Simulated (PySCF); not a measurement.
**C₃H₈ClGa: NMR shifts at several levels of theory**

Aim: compute the NMR shifts of C₃H₈ClGa (`C[CH](C)[GaH][Cl]`) at several levels, and see how far they spread and what each costs.

Computed with PySCF 2.14.0, with density-fitted response routines of our own, on a single molecule in the gas phase. Atoms are numbered from 0 throughout.

## Step 1: Starting geometry

13 atoms, charge 0, multiplicity 1; geometry from: GFN2-xTB. The atoms were then displaced at random by about 0.01 Å, so the start is not that level's minimum.

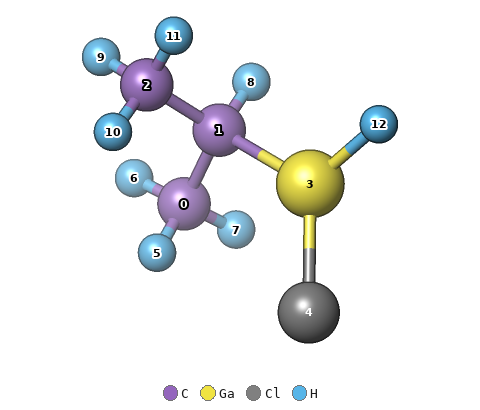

The starting geometry (carbon purple, gallium yellow, chlorine grey, hydrogen blue), atoms numbered; sticks join atoms by distance.

## Step 2: Relaxing the molecule at PBE0-D3(BJ)/def2-SVP

Job settings and geometry (Å):

```
{"job": {"xc": "PBE0", "basis": "def2-SVP", "d3": "d3bj", "grid": 1, "shake": 0.01, "kind": "geom"}, "charge": 0, "multiplicity": 1}
C      0.247290    -1.180510    -0.870130
C     -0.142220     0.255120    -0.431980
C     -1.443120     0.263440     0.393660
Ga     1.465880     1.041050     0.691110
Cl     2.829080    -0.169660     1.674350
H      0.468390    -1.770530    -0.010610
H     -0.593930    -1.627150    -1.402260
H      1.109500    -1.133760    -1.543490
H     -0.297320     0.894160    -1.295150
H     -2.260460    -0.120770    -0.176070
H     -1.319230    -0.366000     1.296520
H     -1.662750     1.279840     0.734420
H      1.604720     2.617880     0.929300
```

On the command line:

```
OMP_NUM_THREADS=1 python probes_run.py task.json out
```

One launch serves the whole session: the jobs run in the order shown.

Output:

```text
step   0  E = -2503.20852392  max force = 0.046641
step   1  E = -2503.21965303  max force = 0.016199
step   2  E = -2503.22060238  max force = 0.004951
step   3  E = -2503.22088624  max force = 0.003160
step   4  E = -2503.22096467  max force = 0.000804
step   5  E = -2503.22100531  max force = 0.001680
step   6  E = -2503.22103938  max force = 0.001997
step   7  E = -2503.22107966  max force = 0.001285
step   8  E = -2503.22109597  max force = 0.000292
step   9  E = -2503.22109617  max force = 0.000668
step  10  E = -2503.22109376  max force = 0.000552
step  11  E = -2503.22109317  max force = 0.000263
optimisation converged
```

It took 2.6 min on 1 thread of Arm Neoverse N1, shared host; peak memory 0.52 GiB.

Relaxation path:

```csv
step,energy from step 0 (eV),largest force component (eV/Å)
0,0.0000,2.3984
1,-0.3028,0.8330
2,-0.3287,0.2546
3,-0.3364,0.1625
4,-0.3385,0.0413
5,-0.3396,0.0864
6,-0.3406,0.1027
7,-0.3417,0.0661
8,-0.3421,0.0150
9,-0.3421,0.0343
10,-0.3420,0.0284
11,-0.3420,0.0135
```

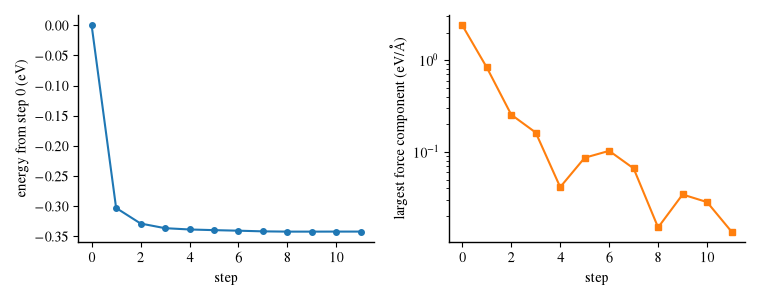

Energy and largest force along the relaxation.

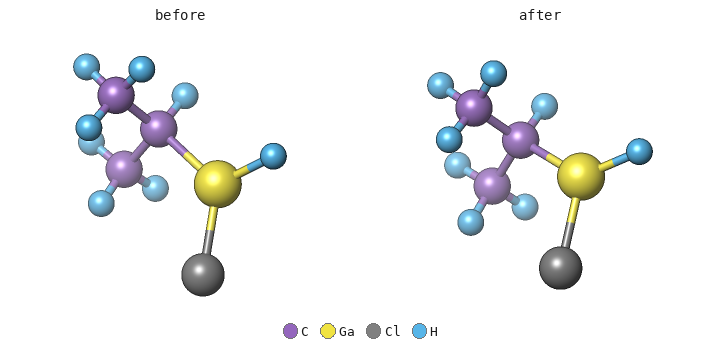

Before and after, at one scale.

Distances of close pairs at the start and the end, largest changes first:

```
   bond  before (Å)  after (Å)  change (Å)
 C1–Ga3       2.113      1.975      -0.138
Ga3–Cl4       2.071      2.171      +0.100
  C2–H9       1.068      1.104      +0.036
Ga3–H12       1.601      1.565      -0.036
  C0–H5       1.066      1.102      +0.036
  C0–C1       1.551      1.525      -0.026
  C1–H8       1.085      1.105      +0.020
  C0–H6       1.091      1.104      +0.013
```

The final coordinates are the input of the step that follows.

```
                         at the end point                value
  point group (found at 0.08 Å tolerance)                   C1
rotational constants (GHz, main isotopes)  3.645, 1.647, 1.383
                        dipole moment (D)                 2.55
```

## Step 3: Shielding tensors: PBE0/6-31G*

Job settings and geometry (Å):

```
{"job": {"kind": "nmr", "xc": "PBE0", "basis": "6-31G*", "pop": true}, "charge": 0, "multiplicity": 1}
C      0.445175    -1.136327    -0.800848
C     -0.117427     0.232559    -0.434282
C     -1.432323     0.120385     0.341628
Ga     1.164995     1.295187     0.627709
Cl     2.422755     0.096310     1.929953
H      0.715597    -1.712533     0.098183
H     -0.296904    -1.727866    -1.365236
H      1.351153    -1.064300    -1.422729
H     -0.305688     0.811728    -1.355914
H     -2.185969    -0.432064    -0.246622
H     -1.299716    -0.430520     1.287671
H     -1.869384     1.102578     0.585366
H      1.412040     2.835315     0.752865
```

With the program's defaults for keys left out, this is: GIAO PBE0/6-31G* NMR shielding, non-relativistic, gas phase.

Output:

```text
coarse grid: 49048 points
cycle   1  E = -2503.3037194156  dE = -2.968e-01  |g| = 6.341e-01  |ddm| = 3.155e+00
cycle   2  E = -2503.2510004433  dE =  5.272e-02  |g| = 8.522e-01  |ddm| = 1.466e+00
cycle   3  E = -2503.3841577269  dE = -1.332e-01  |g| = 3.375e-02  |ddm| = 8.373e-01
cycle   4  E = -2503.3843488242  dE = -1.911e-04  |g| = 1.794e-02  |ddm| = 4.627e-02
cycle   5  E = -2503.3844202073  dE = -7.138e-05  |g| = 3.648e-03  |ddm| = 1.722e-02
cycle   6  E = -2503.3844236943  dE = -3.487e-06  |g| = 7.243e-04  |ddm| = 4.645e-03
final grid: 101640 points
cycle   7  E = -2503.3844146721  dE =  3.961e-08  |g| = 9.425e-04  |ddm| = 2.204e-03
cycle   8  E = -2503.3844144996  dE =  1.725e-07  |g| = 1.306e-03  |ddm| = 2.407e-03
cycle   9  E = -2503.3844148837  dE = -3.842e-07  |g| = 4.845e-05  |ddm| = 1.322e-03
cycle  10  E = -2503.3844148844  dE = -6.867e-10  |g| = 9.372e-06  |ddm| = 7.874e-05
converged SCF energy = -2503.3844148844

GIAO shielding tensors (ppm)
atom      isotropic    diamagn.    paramagn.     s11        s22        s33       span
  0 C      174.680     246.562     -71.882    161.268    170.800    191.972     30.704
  1 C      168.620     236.199     -67.579    155.238    169.974    180.647     25.409
  2 C      176.943     246.705     -69.761    164.968    170.888    194.973     30.005
  3 Ga    1453.870    2642.735   -1188.865   1295.020   1426.427   1640.165    345.145
  4 Cl     880.043    1148.023    -267.980    598.093    925.825   1116.212    518.119
  5 H       30.374      29.820       0.554     25.539     30.991     34.593      9.055
  6 H       30.978      29.396       1.583     26.576     28.673     37.686     11.110
  7 H       30.811      29.466       1.345     26.323     28.778     37.331     11.009
  8 H       30.569      28.781       1.788     27.252     28.136     36.319      9.067
  9 H       30.823      29.260       1.563     26.674     28.209     37.587     10.913
 10 H       30.975      29.855       1.120     26.503     30.324     36.099      9.596
 11 H       30.814      29.456       1.358     25.921     28.927     37.596     11.676
 12 H       25.074      27.536      -2.462     18.687     18.996     37.538     18.851
```

It took 21 s on 1 thread of Arm Neoverse N1, shared host; peak memory 0.62 GiB.

The references, computed at this level on geometries of the same kind, shield at (ppm): 1H TMS 31.96, 13C TMS 194.1, 71Ga GaH4- 1880, 35Cl HCl 930. Their shielding less the atom's gives the shift. The references are single molecules in the gas phase. Shifts against hydride references such as AlH4− lie on their own scale. Atoms listed in one row are averaged.

```csv
atoms,environment,σ (ppm),δ (ppm)
C1,sp3 CH bonded to Ga,168.6,25.5
"C0, C2",methyl carbon,175.8,18.3
H12,"hydrogen on a Ga bonded to C, Cl",25.07,6.89
H8,hydrogen on an sp3 CH bonded to Ga,30.57,1.39
"H5, H6, H7, H9, H10, H11",hydrogen on a methyl carbon,30.80,1.17
Ga3,"Ga bonded to C, Cl, H",1454,426
Cl4,chlorine bonded to Ga,880,50
```

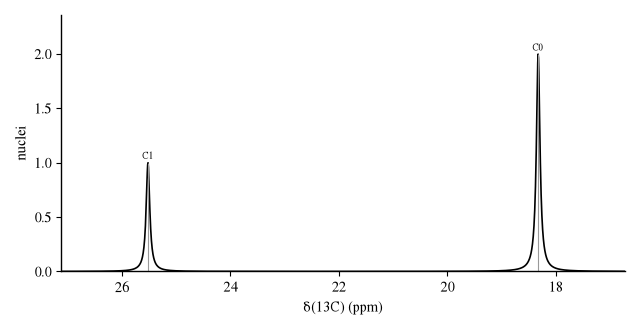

13C lines at the computed shifts, without couplings. Lines are broadened to a width of 0.08 ppm (Lorentzian).

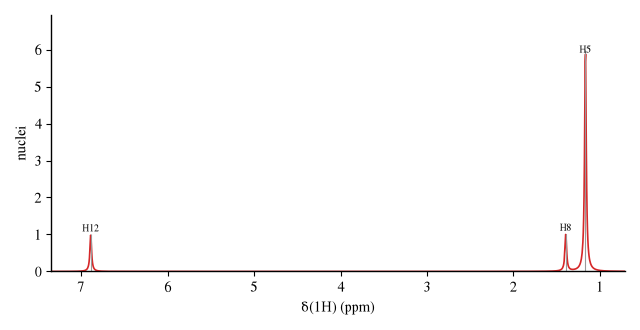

1H lines at the computed shifts, without couplings. Lines are broadened to a width of 0.02 ppm (Lorentzian).

Charges from the same density, by scheme (e):

| atoms | Mulliken | IAO | Hirshfeld | ESP fit |
| --- | --- | --- | --- | --- |
| C0, C2 | -0.53 | -0.40 | -0.10 | -0.41 |
| C1 | -0.23 | -0.36 | -0.11 | 0.27 |
| Ga3 | 0.12 | 0.66 | 0.41 | 0.44 |
| Cl4 | -0.21 | -0.34 | -0.25 | -0.31 |

Mulliken charges:

C0 -0.52; C1 -0.23; C2 -0.54; Ga3 0.12; Cl4 -0.21; H5 0.20; H6 0.17; H7 0.18; H8 0.18; H9 0.18; H10 0.19; H11 0.18; H12 0.07

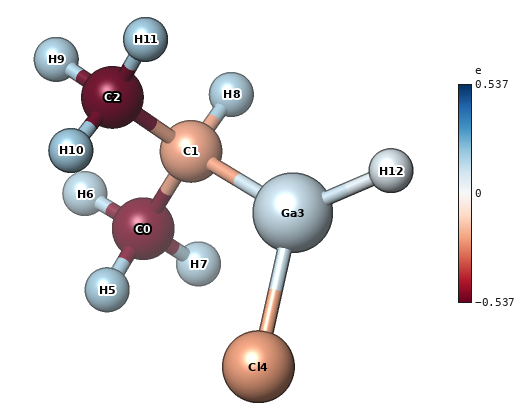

Mulliken charges, as colours on the atoms.

Mayer bond orders: C0–C1 0.99, C1–C2 0.98, C1–Ga3 0.98, Ga3–Cl4 1.11.

## Step 4: Nuclear shieldings: PBE0/def2-SVP

The job, as its differences from that of step 3:

```diff
@@ -1,2 +1,2 @@
-{"job": {"kind": "nmr", "xc": "PBE0", "basis": "6-31G*", "pop": true}, "charge": 0, "multiplicity": 1}
+{"job": {"kind": "nmr", "xc": "PBE0", "basis": "def2-SVP", "pop": true}, "charge": 0, "multiplicity": 1}
 C      0.445175    -1.136327    -0.800848
```

Method: GIAO PBE0/def2-SVP NMR shielding, non-relativistic, gas phase.

Output:

```text
coarse grid: 49048 points
cycle   1  E = -2503.1380909799  dE = -3.505e-01  |g| = 6.019e-01  |ddm| = 3.452e+00
cycle   2  E = -2503.0899979447  dE =  4.809e-02  |g| = 8.006e-01  |ddm| = 1.369e+00
cycle   3  E = -2503.2111426769  dE = -1.211e-01  |g| = 3.136e-02  |ddm| = 7.973e-01
cycle   4  E = -2503.2113179970  dE = -1.753e-04  |g| = 1.705e-02  |ddm| = 4.760e-02
cycle   5  E = -2503.2113852524  dE = -6.726e-05  |g| = 4.112e-03  |ddm| = 1.834e-02
cycle   6  E = -2503.2113895808  dE = -4.328e-06  |g| = 8.741e-04  |ddm| = 5.236e-03
final grid: 101640 points
cycle   7  E = -2503.2113700151  dE =  8.604e-08  |g| = 1.151e-03  |ddm| = 2.602e-03
cycle   8  E = -2503.2113697251  dE =  2.900e-07  |g| = 1.602e-03  |ddm| = 2.966e-03
cycle   9  E = -2503.2113703445  dE = -6.194e-07  |g| = 5.848e-05  |ddm| = 1.681e-03
cycle  10  E = -2503.2113703454  dE = -9.222e-10  |g| = 1.337e-05  |ddm| = 7.756e-05
converged SCF energy = -2503.2113703454

GIAO shielding tensors (ppm)
atom      isotropic    diamagn.    paramagn.     s11        s22        s33       span
  0 C      174.513     243.908     -69.394    161.317    171.065    191.158     29.841
  1 C      171.591     244.867     -73.276    159.036    173.754    181.983     22.947
  2 C      176.987     244.047     -67.060    165.251    171.161    194.549     29.298
  3 Ga    1384.990    2638.676   -1253.686   1229.323   1383.821   1541.827    312.504
  4 Cl     874.654    1147.693    -273.039    577.437    926.802   1119.724    542.287
  5 H       29.849      30.682      -0.834     24.850     30.410     34.286      9.436
  6 H       30.411      29.548       0.863     25.923     27.847     37.462     11.538
  7 H       30.311      29.467       0.844     25.747     28.098     37.088     11.341
  8 H       30.176      30.485      -0.308     26.781     27.641     36.108      9.326
  9 H       30.263      29.342       0.921     26.034     27.376     37.380     11.346
 10 H       30.463      30.506      -0.043     25.895     29.764     35.731      9.836
 11 H       30.288      29.381       0.907     25.362     28.228     37.275     11.913
 12 H       25.087      27.511      -2.424     19.006     19.203     37.053     18.047
```

Wall time 25 s (1 thread of Arm Neoverse N1, shared host); peak memory 0.71 GiB.

Key values: δ C1 22.1, C0 18.0, Ga3 435, Cl4 94, H12 6.25, H8 1.17 ppm (means over like atoms).

## Step 5: Shielding tensors: PBE0/def2-TZVP

The job, as its differences from that of step 4:

```diff
@@ -1,2 +1,2 @@
-{"job": {"kind": "nmr", "xc": "PBE0", "basis": "def2-SVP", "pop": true}, "charge": 0, "multiplicity": 1}
+{"job": {"kind": "nmr", "xc": "PBE0", "basis": "def2-TZVP", "pop": true}, "charge": 0, "multiplicity": 1}
 C      0.445175    -1.136327    -0.800848
```

With the program's defaults for keys left out, this is: GIAO PBE0/def2-TZVP NMR shielding, non-relativistic, gas phase.

Output:

```text
coarse grid: 49048 points
cycle   1  E = -2503.6435109500  dE = -2.961e-01  |g| = 8.391e-01  |ddm| = 2.551e+00
cycle   2  E = -2503.5603051714  dE =  8.321e-02  |g| = 1.174e+00  |ddm| = 1.228e+00
cycle   3  E = -2503.7410089509  dE = -1.807e-01  |g| = 4.142e-02  |ddm| = 7.237e-01
cycle   4  E = -2503.7412813678  dE = -2.724e-04  |g| = 2.486e-02  |ddm| = 5.453e-02
cycle   5  E = -2503.7414258291  dE = -1.445e-04  |g| = 5.249e-03  |ddm| = 2.068e-02
cycle   6  E = -2503.7414316057  dE = -5.777e-06  |g| = 1.801e-03  |ddm| = 4.935e-03
final grid: 101640 points
cycle   7  E = -2503.7413652631  dE =  5.391e-07  |g| = 2.460e-03  |ddm| = 4.745e-03
cycle   8  E = -2503.7413638222  dE =  1.441e-06  |g| = 3.579e-03  |ddm| = 4.606e-03
cycle   9  E = -2503.7413667214  dE = -2.899e-06  |g| = 1.759e-04  |ddm| = 2.648e-03
cycle  10  E = -2503.7413667286  dE = -7.189e-09  |g| = 1.830e-05  |ddm| = 1.623e-04
cycle  11  E = -2503.7413667287  dE = -6.594e-11  |g| = 6.490e-06  |ddm| = 1.920e-05
converged SCF energy = -2503.7413667287

GIAO shielding tensors (ppm)
atom      isotropic    diamagn.    paramagn.     s11        s22        s33       span
  0 C      166.667     244.838     -78.171    153.127    161.698    185.177     32.050
  1 C      160.479     239.366     -78.887    148.106    162.352    170.979     22.872
  2 C      169.268     244.558     -75.290    157.001    162.211    188.591     31.590
  3 Ga    1277.463    2641.796   -1364.332   1079.977   1281.088   1471.324    391.346
  4 Cl     865.618    1148.455    -282.837    572.363    917.160   1107.332    534.969
  5 H       29.972      30.236      -0.265     25.140     30.644     34.131      8.991
  6 H       30.443      29.439       1.004     26.201     27.897     37.230     11.029
  7 H       30.306      29.608       0.698     25.969     28.076     36.873     10.904
  8 H       30.054      29.662       0.393     26.765     27.816     35.581      8.816
  9 H       30.285      29.170       1.116     26.288     27.372     37.196     10.908
 10 H       30.561      30.082       0.479     26.157     29.918     35.607      9.450
 11 H       30.224      29.508       0.716     25.417     28.168     37.086     11.669
 12 H       25.025      27.048      -2.023     18.972     19.456     36.646     17.674
```

Wall time 61 s (1 thread of Arm Neoverse N1, shared host); peak memory 0.94 GiB.

In short: δ C1 26.2, C0 18.7, Ga3 468, Cl4 67, H12 6.46, H8 1.43 ppm (means over like atoms).

## Step 6: NMR shieldings: PBE0/cc-pVDZ

The job, as its differences from that of step 5:

```diff
@@ -1,2 +1,2 @@
-{"job": {"kind": "nmr", "xc": "PBE0", "basis": "def2-TZVP", "pop": true}, "charge": 0, "multiplicity": 1}
+{"job": {"kind": "nmr", "xc": "PBE0", "basis": "cc-pVDZ", "pop": true}, "charge": 0, "multiplicity": 1}
 C      0.445175    -1.136327    -0.800848
```

Method: GIAO PBE0/cc-pVDZ NMR shielding, non-relativistic, gas phase.

Output:

```text
coarse grid: 49048 points
cycle   1  E = -2503.5982249147  dE = -2.698e-01  |g| = 4.578e-01  |ddm| = 6.297e+00
cycle   2  E = -2503.5712455738  dE =  2.698e-02  |g| = 5.546e-01  |ddm| = 2.615e+00
cycle   3  E = -2503.6603067282  dE = -8.906e-02  |g| = 3.642e-02  |ddm| = 1.403e+00
cycle   4  E = -2503.6606061453  dE = -2.994e-04  |g| = 1.837e-02  |ddm| = 9.528e-02
cycle   5  E = -2503.6606876110  dE = -8.147e-05  |g| = 5.424e-03  |ddm| = 4.234e-02
cycle   6  E = -2503.6606961061  dE = -8.495e-06  |g| = 5.874e-04  |ddm| = 1.181e-02
final grid: 101640 points
cycle   7  E = -2503.6606493503  dE = -2.457e-08  |g| = 6.204e-04  |ddm| = 3.329e-03
cycle   8  E = -2503.6606492967  dE =  5.353e-08  |g| = 7.537e-04  |ddm| = 3.141e-03
cycle   9  E = -2503.6606494656  dE = -1.688e-07  |g| = 6.867e-05  |ddm| = 1.747e-03
cycle  10  E = -2503.6606494668  dE = -1.206e-09  |g| = 1.001e-05  |ddm| = 1.303e-04
cycle  11  E = -2503.6606494668  dE = -2.638e-11  |g| = 1.885e-06  |ddm| = 2.364e-05
converged SCF energy = -2503.6606494668

GIAO shielding tensors (ppm)
atom      isotropic    diamagn.    paramagn.     s11        s22        s33       span
  0 C      176.233     244.244     -68.011    162.578    172.218    193.902     31.324
  1 C      169.540     240.817     -71.278    155.379    172.172    181.069     25.691
  2 C      178.638     243.971     -65.333    166.493    172.341    197.080     30.587
  3 Ga    1465.636    2639.975   -1174.339   1280.240   1494.913   1621.756    341.516
  4 Cl     880.501    1148.795    -268.294    597.103    927.667   1116.734    519.630
  5 H       29.702      30.438      -0.736     24.719     30.388     33.999      9.280
  6 H       30.294      29.312       0.982     25.968     27.721     37.194     11.227
  7 H       30.125      29.254       0.872     25.677     28.013     36.686     11.009
  8 H       29.919      29.916       0.003     26.689     27.541     35.527      8.838
  9 H       30.146      29.079       1.067     26.110     27.210     37.117     11.008
 10 H       30.314      30.167       0.146     25.865     29.660     35.416      9.551
 11 H       30.095      29.096       0.999     25.256     28.107     36.921     11.665
 12 H       24.873      27.639      -2.765     18.686     18.972     36.962     18.276
```

Run time: 27 s. Hardware: 1 thread of Arm Neoverse N1, shared host; peak memory 0.77 GiB.

This run: δ C1 27.2, C0 19.3, Ga3 427, Cl4 80, H12 6.42, H8 1.37 ppm (means over like atoms).

## Step 7: Shielding tensors: PBE0/cc-pVTZ

The job, as its differences from that of step 6:

```diff
@@ -1,2 +1,2 @@
-{"job": {"kind": "nmr", "xc": "PBE0", "basis": "cc-pVDZ", "pop": true}, "charge": 0, "multiplicity": 1}
+{"job": {"kind": "nmr", "xc": "PBE0", "basis": "cc-pVTZ", "pop": true}, "charge": 0, "multiplicity": 1}
 C      0.445175    -1.136327    -0.800848
```

Level: GIAO PBE0/cc-pVTZ NMR shielding, non-relativistic, gas phase.

Output:

```text
coarse grid: 49048 points
cycle   1  E = -2503.7034241719  dE = -2.979e-01  |g| = 6.151e-01  |ddm| = 8.259e+00
cycle   2  E = -2503.6542410441  dE =  4.918e-02  |g| = 7.803e-01  |ddm| = 6.259e+00
cycle   3  E = -2503.7827833904  dE = -1.285e-01  |g| = 4.787e-02  |ddm| = 4.126e+00
cycle   4  E = -2503.7832349501  dE = -4.516e-04  |g| = 2.542e-02  |ddm| = 1.708e-01
cycle   5  E = -2503.7833819623  dE = -1.470e-04  |g| = 6.296e-03  |ddm| = 6.605e-02
cycle   6  E = -2503.7833919823  dE = -1.002e-05  |g| = 1.465e-03  |ddm| = 1.744e-02
cycle   7  E = -2503.7833925891  dE = -6.067e-07  |g| = 3.317e-04  |ddm| = 4.341e-03
final grid: 101640 points
cycle   8  E = -2503.7833296362  dE = -9.338e-08  |g| = 3.613e-04  |ddm| = 6.495e-03
cycle   9  E = -2503.7833296163  dE =  1.997e-08  |g| = 4.514e-04  |ddm| = 1.574e-03
cycle  10  E = -2503.7833296697  dE = -5.346e-08  |g| = 4.317e-05  |ddm| = 8.975e-04
cycle  11  E = -2503.7833296702  dE = -4.457e-10  |g| = 9.634e-06  |ddm| = 1.059e-04
converged SCF energy = -2503.7833296702

GIAO shielding tensors (ppm)
atom      isotropic    diamagn.    paramagn.     s11        s22        s33       span
  0 C      167.457     241.987     -74.530    153.862    162.624    185.885     32.024
  1 C      161.719     234.025     -72.305    149.176    163.883    172.099     22.923
  2 C      169.988     240.831     -70.843    157.781    162.814    189.370     31.589
  3 Ga    1355.611    2639.066   -1283.455   1174.580   1353.446   1538.805    364.225
  4 Cl     874.368    1147.638    -273.270    589.525    931.646   1101.934    512.409
  5 H       29.763      29.728       0.034     24.868     30.398     34.022      9.155
  6 H       30.253      29.152       1.101     25.960     27.638     37.162     11.202
  7 H       30.097      29.416       0.681     25.676     27.843     36.773     11.097
  8 H       29.857      28.469       1.388     26.502     27.574     35.496      8.995
  9 H       30.090      28.867       1.224     26.028     27.119     37.125     11.097
 10 H       30.352      29.565       0.788     25.872     29.693     35.493      9.622
 11 H       30.020      29.305       0.715     25.139     27.928     36.993     11.854
 12 H       24.976      27.241      -2.265     18.875     19.399     36.654     17.779
```

Run time: 86 s. Hardware: 1 thread of Arm Neoverse N1, shared host; peak memory 1.1 GiB.

This run: δ C1 25.6, C0 18.6, Ga3 446, Cl4 78, H12 6.32, H8 1.43 ppm (means over like atoms).

## Step 8: NMR shieldings: PBE0/aug-cc-pVDZ

The job, as its differences from that of step 7:

```diff
@@ -1,2 +1,2 @@
-{"job": {"kind": "nmr", "xc": "PBE0", "basis": "cc-pVTZ", "pop": true}, "charge": 0, "multiplicity": 1}
+{"job": {"kind": "nmr", "xc": "PBE0", "basis": "aug-cc-pVDZ", "pop": true}, "charge": 0, "multiplicity": 1}
 C      0.445175    -1.136327    -0.800848
```

Level: GIAO PBE0/aug-cc-pVDZ NMR shielding, non-relativistic, gas phase.

Output:

```text
coarse grid: 49048 points
cycle   1  E = -2503.6084443721  dE = -2.786e-01  |g| = 4.695e-01  |ddm| = 8.390e+00
cycle   2  E = -2503.5772117883  dE =  3.123e-02  |g| = 5.775e-01  |ddm| = 3.482e+00
cycle   3  E = -2503.6712291520  dE = -9.402e-02  |g| = 4.214e-02  |ddm| = 1.864e+00
cycle   4  E = -2503.6716411644  dE = -4.120e-04  |g| = 1.943e-02  |ddm| = 1.820e-01
cycle   5  E = -2503.6717307315  dE = -8.957e-05  |g| = 6.072e-03  |ddm| = 5.502e-02
cycle   6  E = -2503.6717413394  dE = -1.061e-05  |g| = 7.135e-04  |ddm| = 1.845e-02
cycle   7  E = -2503.6717414828  dE = -1.435e-07  |g| = 2.386e-04  |ddm| = 2.336e-03
final grid: 101640 points
cycle   8  E = -2503.6716954006  dE = -8.262e-08  |g| = 2.436e-04  |ddm| = 1.434e-02
cycle   9  E = -2503.6716953957  dE =  4.916e-09  |g| = 2.768e-04  |ddm| = 1.544e-03
cycle  10  E = -2503.6716954167  dE = -2.099e-08  |g| = 2.376e-05  |ddm| = 6.844e-04
cycle  11  E = -2503.6716954168  dE = -1.392e-10  |g| = 8.529e-06  |ddm| = 8.799e-05
converged SCF energy = -2503.6716954168

GIAO shielding tensors (ppm)
atom      isotropic    diamagn.    paramagn.     s11        s22        s33       span
  0 C      176.016     196.122     -20.106    163.042    171.990    193.016     29.974
  1 C      167.535     217.299     -49.765    153.891    169.536    179.178     25.287
  2 C      178.535     196.006     -17.471    167.401    171.729    196.475     29.075
  3 Ga    1448.300    2638.713   -1190.414   1255.219   1464.250   1625.430    370.211
  4 Cl     893.715    1146.353    -252.638    626.216    945.208   1109.722    483.506
  5 H       29.800      24.640       5.160     24.986     30.454     33.959      8.973
  6 H       30.293      24.710       5.583     26.080     27.694     37.104     11.024
  7 H       30.113      25.936       4.176     25.723     27.888     36.727     11.005
  8 H       29.861      26.958       2.903     26.616     27.555     35.410      8.794
  9 H       30.135      24.845       5.290     26.159     27.167     37.079     10.920
 10 H       30.393      24.038       6.355     25.968     29.728     35.484      9.517
 11 H       30.056      26.397       3.658     25.216     28.000     36.950     11.734
 12 H       24.815      25.080      -0.265     18.607     19.155     36.683     18.076
```

It took 53 s on 1 thread of Arm Neoverse N1, shared host; peak memory 0.97 GiB.

This run: δ C1 27.6, C0 17.8, Ga3 427, Cl4 74, H12 6.58, H8 1.53 ppm (means over like atoms).

(Continued in part 2 of 2.)
